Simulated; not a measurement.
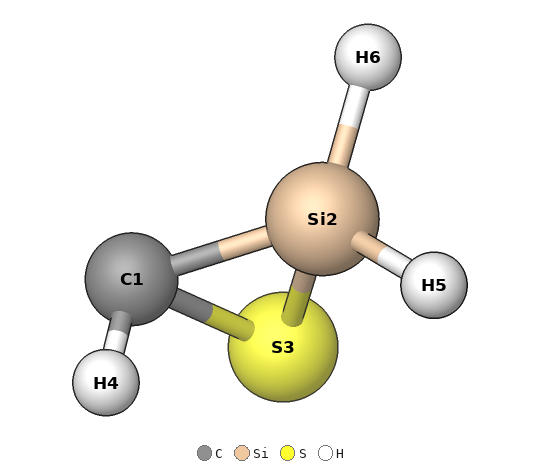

The atoms are numbered. The species has charge −1 and is a spin singlet. The geometry was computed by an optimisation with PBE0-D4/def2-TZVPD. No frequency run is at hand to confirm it as a minimum.

What are the angles Si2–C1–S3, Si2–C1–H4, S3–C1–H4, C1–Si2–S3, C1–Si2–H5, C1–Si2–H6, S3–Si2–H5, S3–Si2–H6, H5–Si2–H6, C1–S3–Si2?

```
    angle  degrees
Si2–C1–S3     66.4
Si2–C1–H4    109.3
 S3–C1–H4    103.7
C1–Si2–S3     60.9
C1–Si2–H5    129.2
C1–Si2–H6    120.7
S3–Si2–H5    115.3
S3–Si2–H6    118.5
H5–Si2–H6    105.4
C1–S3–Si2     52.7
```

Time and hardware: the PBE0-D4/def2-TZVPD run behind this (6 atoms in its input) took 30 s (wall time) on 2 threads of Arm Neoverse V1. The host was shared, so the time is rough. The program was a development build.
